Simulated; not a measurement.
# The band structure of graphene with Fe

Graphene with one atom replaced by Fe in a cell of 8 atoms. The left panel holds the bands of the unchanged small cell, the right one the changed cell's states, each weighed by how much of the small cell's wave vector k it holds. For this picture levels are drawn 120 meV wide (full width at half height); bright means much weight. Lines join levels by number, so crossings can look like narrow gaps. Calculated with the PBEsol functional (a plane-wave cutoff of 420 eV and 12 × 12 × 1 k-points). Zero is the Fermi level.

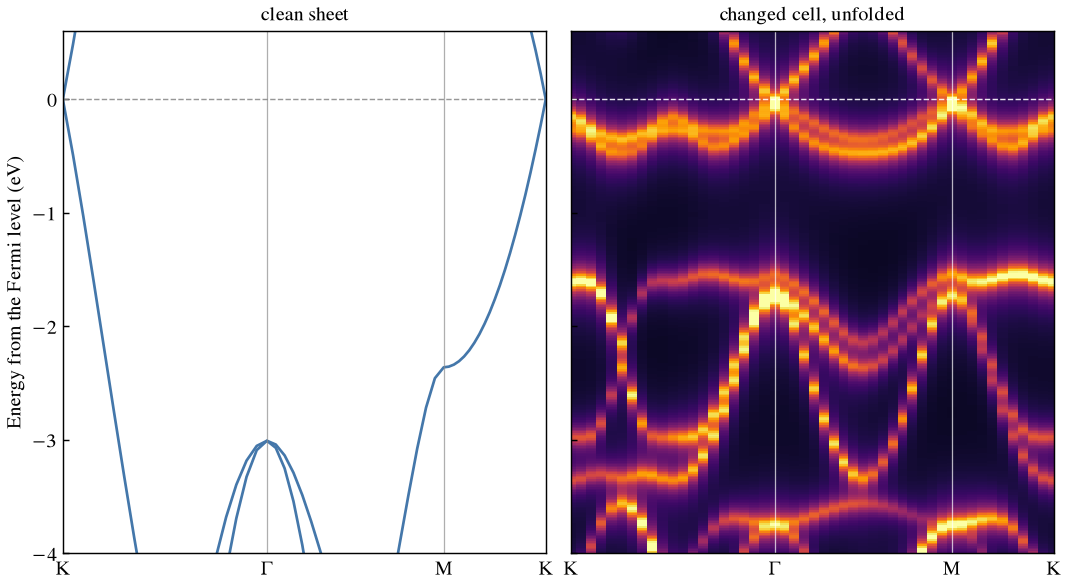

Below the Fermi level, down to −4.0 eV, under 1 % of the weight still sits in levels that hold at least 0.8 of a state (levels at one energy counted together); 91 % is spread over levels that hold less than half. So the Fe atom mixes the small cell's wave vectors strongly. The unchanged cell's bands are hard to find again: whatever shift they are given as a whole, no more than 13 % of the filled weight down to −6 eV lies within 0.12 eV of one of them. Levels that the Fe atom brings along count in that weight. One arrangement in one small supercell stands for many here, so single split levels mean little. Spin–orbit coupling is left out.

What the underlying runs cost (cutoff 420 eV), all on 4 threads of Arm Neoverse V1, shared host:

| run | level | formula | atoms | k-mesh | wall time |
| --- | --- | --- | --- | --- | --- |
| SCF, fields at the nuclei, bands and DOS | PBEsol | C | 2 | 30×30×1 | 3 s |
| SCF, states at listed k-points, fields at the nuclei and DOS | PBEsol, spin-polarised | FeC7 | 8 | 12×12×1 | 1.7 min |
